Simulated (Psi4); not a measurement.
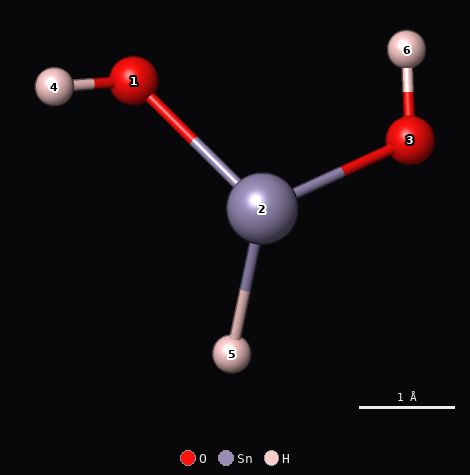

**Figure 1.** The structure (ball-and-stick view, seen at a tilt; atoms are numbered from 1 in the order of the input). Sticks mark near contacts.

Excited-state calculation of SnH3O2

SnH3O2, multiplicity 4, computed with TDHF/def2-SVP, UHF (Psi4 1.11).

The run did not end well. The geometry is that of the parent species in another charge or spin state. The geometry comes from this level: PBE0-D4/def2-TZVP.

The input (h3o2sn.in)
```
memory 1600 MB

molecule geom {
  0 4
  O     -1.248300    -0.684700    -0.233400
  Sn     0.417000     0.302500    -0.639600
  O      1.413900    -0.038300     1.016700
  H     -1.852000    -0.783400    -0.973600
  H      0.128600     2.026100    -0.624300
  H      1.182700    -0.886000     1.408100
  units angstrom
  symmetry c1
}

set {
  basis        def2-SVP
  reference    uhf
  scf_type     pk
  tdscf_states 6
  tdscf_tda    false
  mom_start    5
  maxiter      100
}

e_tot, wfn = energy("td-scf", return_wfn=True)
```

Machine: 1 thread of Intel Xeon @ 2.50GHz (Skylake/Cascade Lake), 16 GiB of memory available, shared host.

Command:
```bash
psi4 h3o2sn.in h3o2sn.out -n 1
```

What the program printed
```
Psi4 1.11 release

   => Loading Basis Set <=

    Name: DEF2-SVP
    Role: ORBITAL
    Keyword: BASIS

    !!!  WARNING: ECP capability is in beta. Please check occupations closely.  !!!

         ---------------------------------------------------------
                                   SCF
                              UHF Reference
                        1 Threads,   1525 MiB Core
         ---------------------------------------------------------

  ==> Geometry <==

    Molecular point group: c1
    Full point group: C1

    Geometry (in Angstrom), charge = 0, multiplicity = 4:

       Center              X                  Y                   Z               Mass
    ------------   -----------------  -----------------  -----------------  -----------------
         O           -1.584632019322    -0.846501646361     0.182000100403    15.994914619570
         SN           0.080667980678     0.140698353639    -0.224199899597   119.902201630000
         O            1.077567980678    -0.200101646361     1.432100100403    15.994914619570
         H           -2.188332019322    -0.945201646361    -0.558199899597     1.007825032230
         H           -0.207732019322     1.864298353639    -0.208899899597     1.007825032230
         H            0.846367980678    -1.047801646361     1.823500100403     1.007825032230

  Running in c1 symmetry.

  Rotational constants: A =      0.34900  B =      0.20477  C =      0.13411 [cm^-1]
  Rotational constants: A =  10462.70940  B =   6138.82233  C =   4020.52490 [MHz]
  Nuclear repulsion =  136.297544318308439

  Charge       = 0
  Multiplicity = 4
  Electrons    = 41
  Nalpha       = 22
  Nbeta        = 19

  ==> Algorithm <==

  SCF Algorithm Type is PK.
  DIIS enabled.
  MOM enabled.
  Fractional occupation disabled.
  Guess Type is SAD.
  Energy threshold   = 1.00e-06
  Density threshold  = 1.00e-06
  Integral threshold = 1.00e-12

  ==> Primary Basis <==

  Basis Set: DEF2-SVP
    Blend: DEF2-SVP
    Number of shells: 31
    Number of basis functions: 69
    Number of Cartesian functions: 73
    Spherical Harmonics?: true
    Max angular momentum: 2

  Core potential: DEF2-SVP
    Number of shells: 4
    Number of ECP primitives: 18
    Number of ECP core electrons: 28
    Max angular momentum: 3

  ==> Integral Setup <==

  Using in-core PK algorithm.
   Calculation information:
      Number of atoms:                   6
      Number of AO shells:              31
      Number of primitives:             62
      Number of atomic orbitals:        73
      Number of basis functions:        69

      Integral cutoff                 1.00e-12
      Number of threads:                 1

  Performing in-core PK
  Using 5834640 doubles for integral storage.
  We computed 117734 shell quartets total.
  Whereas there are 123256 unique shell quartets.

  ==> DiskJK: Disk-Based J/K Matrices <==

    J tasked:                  Yes
    K tasked:                  Yes
    wK tasked:                  No
    Memory [MiB]:             1144
    Schwarz Cutoff:          1E-12

  Minimum eigenvalue in the overlap matrix is 3.1695106142E-02.
  Reciprocal condition number of the overlap matrix is 7.9787995120E-03.
    Using symmetric orthogonalization.

  ==> Pre-Iterations <==

  SCF Guess: Superposition of Atomic Densities via on-the-fly atomic UHF (no occupation information).

   -------------------------
    Irrep   Nso     Nmo
   -------------------------
     A         69      69
   -------------------------
    Total      69      69
   -------------------------

  ==> Iterations <==

                        Total Energy        Delta E     RMS |[F,P]|

   @UHF iter SAD:  -362.12083721987472   -3.62121e+02   0.00000e+00
   @UHF iter   1:  -364.13640047432159   -2.01556e+00   1.07639e-02 DIIS/ADIIS
   @UHF iter   2:  -364.24138711112954   -1.04987e-01   9.53986e-03 DIIS/ADIIS
   @UHF iter   3:  -364.41186966635917   -1.70483e-01   1.18190e-03 DIIS/ADIIS
   @UHF iter   4:  -364.41946726221914   -7.59760e-03   8.82548e-04 DIIS/ADIIS
   @UHF iter   5:  -364.42325387609094   -3.78661e-03   4.36616e-04 DIIS/ADIIS/MOM
   @UHF iter   6:  -364.42633777123888   -3.08390e-03   3.96689e-04 DIIS/ADIIS/MOM
   @UHF iter   7:  -364.42934529168696   -3.00752e-03   4.08648e-04 DIIS/ADIIS/MOM
   @UHF iter   8:  -364.42794344006353    1.40185e-03   3.87404e-04 DIIS/ADIIS/MOM
   @UHF iter   9:  -364.29980120516223    1.28142e-01   5.45245e-03 DIIS/ADIIS/MOM
[... 81 lines of further cycles ...]
   @UHF iter  91:  -336.33742445075916   -3.85498e+00   1.56405e-02 DIIS/ADIIS/MOM
   @UHF iter  92:  -329.42624261282396    6.91118e+00   1.95583e-02 DIIS/ADIIS/MOM
   @UHF iter  93:  -333.24609687916421   -3.81985e+00   1.44894e-02 DIIS/ADIIS/MOM
   @UHF iter  94:  -334.08916643997821   -8.43070e-01   1.43377e-02 DIIS/ADIIS/MOM
   @UHF iter  95:  -335.56753956065302   -1.47837e+00   1.38169e-02 DIIS/ADIIS/MOM
   @UHF iter  96:  -326.83414513092674    8.73339e+00   1.89967e-02 DIIS/ADIIS/MOM
   @UHF iter  97:  -331.09985858530138   -4.26571e+00   1.31565e-02 DIIS/ADIIS/MOM
   @UHF iter  98:  -332.91424301368568   -1.81438e+00   9.93948e-03 DIIS/ADIIS/MOM
   @UHF iter  99:  -336.94986555803069   -4.03562e+00   1.60224e-02 DIIS/ADIIS/MOM
   @UHF iter 100:  -337.05461594077548   -1.04750e-01   1.04777e-02 DIIS/ADIIS/MOM

PsiException: Could not converge SCF iterations in 100 iterations.

  Failed to converge.

psi4.driver.p4util.exceptions.SCFConvergenceError: Could not converge SCF iterations in 100 iterations.

Printing out the relevant lines from the Psithon --> Python processed input file:
    core.set_global_option("SCF_TYPE", "pk")
    core.set_global_option("TDSCF_STATES", 6)
    core.set_global_option("TDSCF_TDA", "false")
    core.set_global_option("MOM_START", 5)
    core.set_global_option("MAXITER", 100)
--> e_tot, wfn = energy("td-scf", return_wfn=True)

!-------------------------------------------------------!
!                                                       !
!  Could not converge SCF iterations in 100 iterations. !
!                                                       !
!-------------------------------------------------------!

    Psi4 run time: 0:00:04.67
```

What the run reported

- outcome: not converged
- wall time: 6.3 s
- peak memory: 0.23 GiB

The run did not converge: “Could not converge SCF iterations in 100 iterations.” Its last values are not results. The record of the run, not the program, notes: occupations held by overlap or a lasting level shift; may not be the lowest state.
